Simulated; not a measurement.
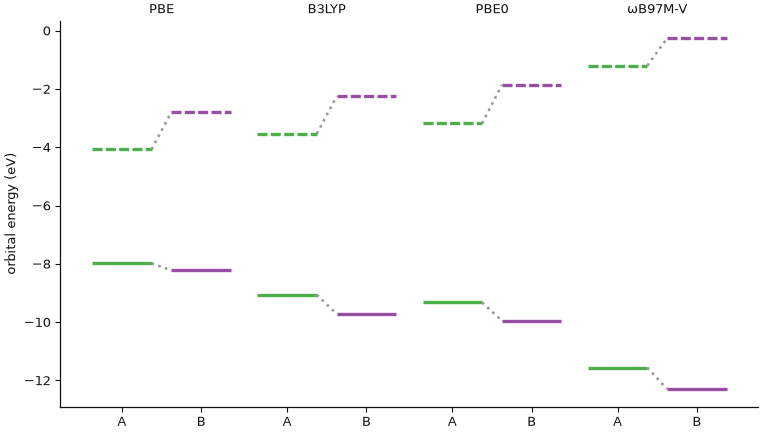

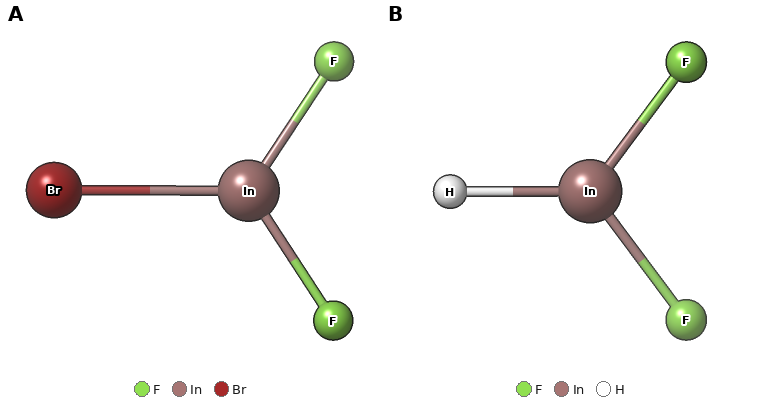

One change: A, InBrF₂ (SMILES [F][In]([F])[Br]), becomes B, InHF₂ (SMILES [F][InH][F]). Br on In is replaced by H. HOMO (solid) and LUMO (dashed) computed in def2-TZVPP at PBE0-D4/def2-TZVP geometries, both minima by their frequencies, gas phase.

What does the change do to HOMO and LUMO?

PBE: the HOMO falls by 0.25 eV, the LUMO rises by 1.28 eV, and the separation goes from 3.91 to 5.44 eV. B3LYP: the HOMO falls by 0.66 eV, the LUMO rises by 1.29 eV, and the separation goes from 5.53 to 7.48 eV. PBE0: the HOMO falls by 0.63 eV, the LUMO rises by 1.32 eV, and the separation goes from 6.15 to 8.10 eV. ωB97M-V: the HOMO falls by 0.74 eV, the LUMO rises by 0.93 eV, and the separation goes from 10.36 to 12.03 eV.

Do the functionals agree on the effect?

They agree on the direction for both levels; the HOMO shift lies between −0.74 and −0.25 eV and the LUMO shift between 0.93 and 1.32 eV, while the separations themselves differ by up to 6.6 eV between functionals.

Known limits of this run: core potentials past krypton; spin-orbit coupling is left out, and with In it can shift these values.
